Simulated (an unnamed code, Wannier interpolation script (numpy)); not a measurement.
# 1 ML Cr on Cu(111), fcc site, 1 substrate layers: intrinsic spin Hall effect, part 2 of 2

Aim: the intrinsic spin Hall conductivity of 1 ML Cr on Cu(111), fcc site, 1 substrate layers and its change with filling.

unnamed code; PBE, plane waves, spinors with spin–orbit coupling; Wannier interpolation.

So far. Step 2 (Self-consistent run): The largest moment falls to 0.095 μB, under the 0.15 μB that was set as the limit, so the next steps treat the state as non-magnetic and average over time reversal. Step 3 (Overlaps and projections): The run wrote the overlaps, projections and energies for the next step.

## Step 4: Sums over the zone

Level of this step: Wannier interpolation of PBE plane-wave DFT on spinors with spin-orbit coupling, norm-conserving fully relativistic potentials; rigid bands, intrinsic parts; majority spin along the axis (Wannier interpolation script (numpy)).

Now the model is summed over the zone. Several meshes show the convergence; the finer ones use the symmetry of the state to skip equivalent points.

A script picks the subspace from the projections, lowers the spread by a short descent, and takes spin and orbital operators from the orthonormalised projections. Pairs of states closer than 0.02 eV are damped in the spin and orbital sums (the key broadening serves the optics alone). Meshes are rounded to multiples of the Wannier mesh, and the results are averaged over the point group, which imposes its zeros and equalities. The tops of the windows are set anew from the energies on the Wannier mesh. The key l_leaves_out drops the listed p shells from the orbital operator. The cell holds 16.1 Å along the normal, vacuum included. Logs give S/cm of that cell; tables and results give the sheet's conductance, and components with a current or field along the normal have no meaning. The axis is that of the majority spin, which the programs print as a positive magnetization.

berry.in

```
seed = w
model = projections
fermi_energy = 1.26915
temperature = 200
threads = 2
electrons = 17
meshes = 72 72 1  156 156 1  234 234 1
reduce_mesh = true
outer_window = -6.42 39.16
frozen_window = -6.42 4.27
subspace_iterations = 15
spread_steps = 150
start = atomic
l_leaves_out = 2 5  # p shells of the metals
broadening = 0.1
plane = -0.5 -0.5 -0.0  1 0 0  0 1 0
plane_points = 61
node_window = 0.2
node_mesh = 14
bands_file = bands.tsv
path = 0 0 0  0.5 -1.365e-07 0  0.33333334 0.33333319 0  0 0 0
check_window = 1.5
```

Run with:

```sh
$ python berry.py berry.in
```

What it wrote:

```text
Wannier interpolation of Berry-phase quantities

 bands 150, functions 36, k-points 36 (6 6 1), neighbours 8
 states in the outer window: 110 to 133; frozen: 20 to 26
 subspace: Omega_I = 25.1803 A^2 after 15 iterations; least singular value of the projections 4.20e-09; spread descent 150 steps; share on the trial orbitals 0.9589
 total spread 32.9248 A^2
   n      centre (A)                     spread (A^2)
   1   -0.0216   -0.5386    7.0247     0.9652
   2    0.0251   -0.5372    7.0239     0.9639
   3    0.0034    0.0050    5.9636     1.2175
   4   -0.0045    0.0050    5.9637     1.2195
   5    0.5569   -0.0411    7.0637     0.9831
   6   -0.5571   -0.0463    7.0640     0.9849
[...]
sums are averaged over 12 operations of the point group (6 with time reversal)
 Fermi level of the model for 17 electrons at 200 K: 1.2623 eV (-7 meV from the typed one)

 bands on the path within 1.5 eV of the Fermi level: miss against the run's own, r.m.s. 18.0 meV, largest 99 meV (824 levels)
 model ready after 15 s

 anomalous Hall conductivity at the Fermi level (S/cm)
   mesh            T = 0: yz          zx          xy    |  T: yz          zx          xy       seconds   points summed
   72   72    1          0.0         0.0         0.0  |         0.0         0.0         0.0       7.0      5184
  156  156    1          0.0         0.0         0.0  |         0.0         0.0         0.0       3.4      2520
  234  234    1          0.0         0.0         0.0  |         0.0         0.0         0.0       7.2      5292
 mesh 72 72 1: spin Hall z:xy x:yz y:zx    -145.4       0.2       1.6; orbital    1139.7    -395.4     332.0; Nernst   0.000   0.000   0.000
 mesh 156 156 1: spin Hall z:xy x:yz y:zx    -174.2      -0.6       3.5; orbital    1181.1    -394.2     328.3; Nernst   0.000   0.000   0.000
 mesh 234 234 1: spin Hall z:xy x:yz y:zx    -175.6      -0.6       3.6; orbital    1182.9    -394.2     327.9; Nernst   0.000   0.000   0.000
 largest part removed by the averaging on the shifted mesh 72 72 1 (noise of model and mesh): ahc 94, shc 78, ohc 142

 at the Fermi level, T = 200 K: states below 17.000, density of states 3.222 /eV a cell
[...]
plasma energies xx yy zz (eV):    3.861    3.861    0.000
[...]
spin Hall conductivity ((hbar/e) S/cm); rows current, columns field
   x        12.3        0.0        0.0
             0.0      -12.3       -0.6
             0.0       -3.6        0.0
   y         0.0      -12.3        0.6
           -12.3        0.0        0.0
             3.6        0.0        0.0
   z         0.0     -175.6        0.0
           175.6        0.0        0.0
             0.0        0.0        0.0
 orbital (atom-centred) Hall conductivity ((hbar/e) S/cm); rows current, columns field
   x       -24.3        0.0        0.0
             0.0       24.3     -394.2
             0.0     -327.9        0.0
   y         0.0       24.3      394.2
            24.3        0.0        0.0
           327.9        0.0        0.0
   z         0.0     1182.9        0.0
         -1182.9        0.0        0.0
             0.0        0.0        0.0
 Berry curvature dipole D_ab:   0.0000  -0.0121   0.0000   0.0121   0.0000   0.0000   0.0000   0.0000   0.0000

[...]
curvature map on 61 x 61 points: largest |Omega| x y z (A^2)       12.5       13.9      279.2

 touching points of neighbouring bands within 0.2 eV: 0 found (1 s; the search isn't exhaustive)
    k (fractional)              lower band  E-EF (eV)  Chern number

 done after 37 s
```

Wall time 37 s (2 threads of Arm Neoverse V2, shared host); peak memory 0.53 GiB; 57 s of CPU time.

The model follows the run's bands within 1.5 eV of the Fermi energy to 18 meV r.m.s. and 99 meV at worst, inside the 50 and 400 meV that were set as limits.

Wannier model against the run's bands. Electronic bands along the path, in eV, zero at the Fermi level of the self-consistent run; # counts the bands kept:

| point | #15 | #16 | #17 | #18 | #19 | #20 | #21 | #22 |
| --- | --- | --- | --- | --- | --- | --- | --- | --- |
| Γ | -0.97 | -0.92 | -0.14 | -0.07 | -0.06 | 0.01 | 0.17 | 0.19 |
| M | -0.29 | -0.24 | 0.88 | 1.02 | 1.63 | 1.67 | 2.63 | 2.71 |
| K | -0.67 | -0.63 | -0.50 | -0.37 | 0.69 | 0.74 | 5.77 | 5.83 |
| Γ | -0.97 | -0.92 | -0.14 | -0.07 | -0.06 | 0.01 | 0.17 | 0.19 |

The same for DFT:

| point | #15 | #16 | #17 | #18 | #19 | #20 | #21 | #22 |
| --- | --- | --- | --- | --- | --- | --- | --- | --- |
| Γ | -0.97 | -0.92 | -0.14 | -0.07 | -0.06 | 0.01 | 0.17 | 0.19 |
| M | -0.29 | -0.24 | 0.88 | 1.02 | 1.63 | 1.67 | 2.63 | 2.71 |
| K | -0.67 | -0.63 | -0.50 | -0.37 | 0.69 | 0.74 | 5.10 | 5.17 |
| Γ | -0.97 | -0.92 | -0.14 | -0.07 | -0.06 | 0.01 | 0.17 | 0.19 |

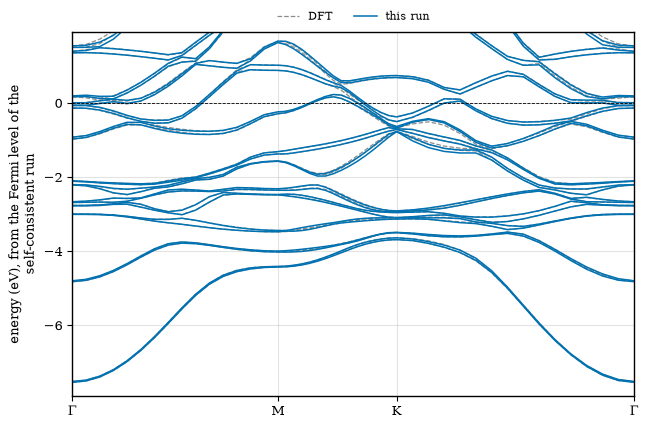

Electronic bands along the path; dashed: DFT.

On the meshes from coarse to fine the spin Hall component z:xy at 200 K reads -0.604, -0.723 and -0.729 (hbar/e) e²/h. The last step changes it by under 1 %.

T = 200 K, mesh [234, 234, 1]. The spin Hall conductivity, z:xy by shift of the Fermi energy, zero at the neutral filling:

| shift of the Fermi energy (eV) | spin Hall conductivity, z:xy ((hbar/e) e²/h) |
| --- | --- |
| -1.50 | 0.09 |
| -1.25 | -2.17 |
| -1.00 | -0.542 |
| -0.75 | -0.144 |
| -0.50 | -0.112 |
| -0.25 | -0.215 |
| 0.00 | -0.729 |
| 0.25 | 0.747 |
| 0.50 | -0.154 |
| 0.75 | 0.197 |
| 1.00 | 0.765 |
| 1.25 | 0.132 |
| 1.50 | 0.198 |

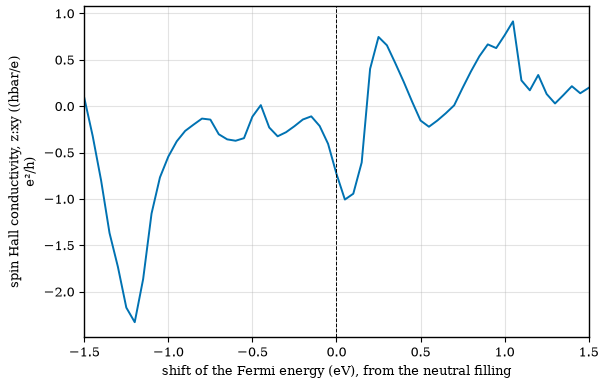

Spin Hall conductivity, z:xy against shift of the Fermi energy.

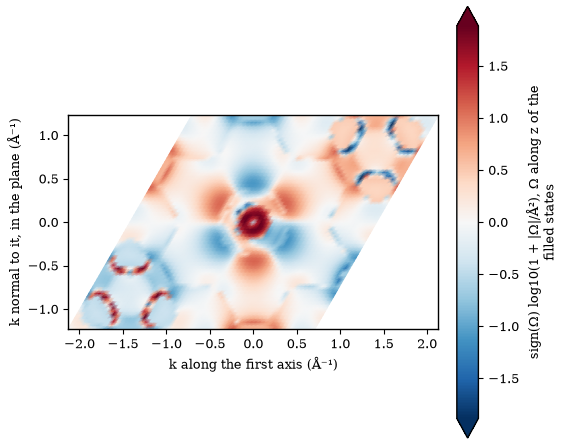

Sign(Ω) log10(1 + |Ω|/Å²), Ω along z of the filled states over k along [1.0, 0.0, 0.0] and k along [0.0, 1.0, 0.0].

## Step 5: What came out

| Property | Result |
| --- | --- |
| state | non-magnetic |
| spin Hall conductivity z:xy (spin:current,field) at 200 K | -0.729 (hbar/e) e²/h |
| Wannier functions | 36, miss along the path 18 meV r.m.s. near the Fermi energy |

What this shows: The spin Hall conductivity z:xy is -0.729 (hbar/e) e²/h. Within ±1.0 eV this spin Hall component is largest in size, about -1.0, with the Fermi energy shifted by 0.05 eV, and it changes sign in that range; away from zero shift the mesh wasn't checked. In doubt: the spin Hall value (a trial orbital is missing at some k-point). The curvature is concentrated in small spots (up to 279 Å² on the map), which is why the sums need dense meshes. Only the intrinsic part is computed; wherever there are carriers, scattering adds side-jump and skew parts of either sign. The typed moments were lost or fell under 0.15 μB, so the values are those of a state taken as non-magnetic. The atoms were not relaxed.

[Logs and program files are shortened in this print: banners, set-up blocks, solver, clock and traceback lines can be left out without a mark of their own.]

[Logs are printed without paths, hosts, clocks, repeated set-up lines and the standing remarks that a program may print on its own settings, such as how far it seeks lower states.]

[Hosts, paths, dates, database ids (printed as entryN), source tags and the programs' standing remarks are cut or masked in the printed files.]

[Where a cell is said to come from a database of computed structures, the database is the Materials Project.]

[Lattice constants of own cells that a recipe calls measured were typed without a cited source.]

[This study's Quantum ESPRESSO runs used version 7.5.]
